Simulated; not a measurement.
# The potential across five layers of 1T-TiSe₂

Five layers of 1T-TiSe₂ between vacuum on both sides (PBE-D3(BJ), 18 × 18 k-points in the plane). The curve is the electrostatic potential energy of an electron, averaged over planes parallel to the surface; zero is the Fermi level.

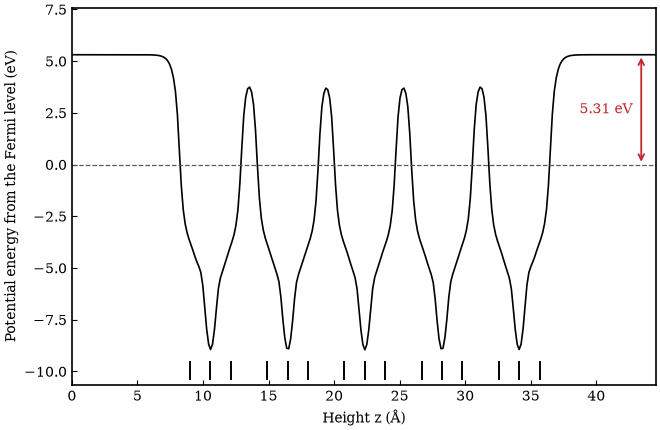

Away from the layers the potential is flat, and its height above the Fermi level is the work function: 5.31 eV on both faces. The ticks at the foot mark the 15 atomic layers, 26.7 Å from the first to the last. Near the atoms the curve depends on how their cores are smoothed; only its flat parts count here.

Unless a measurement is named, the values are calculated.

The run (SCF, bands and DOS, PBE-D3(BJ), TiSe2, 15 atoms, k-mesh 18×18×1, cutoff 420 eV) took 92 s on 8 threads of Arm Neoverse V2, shared host.
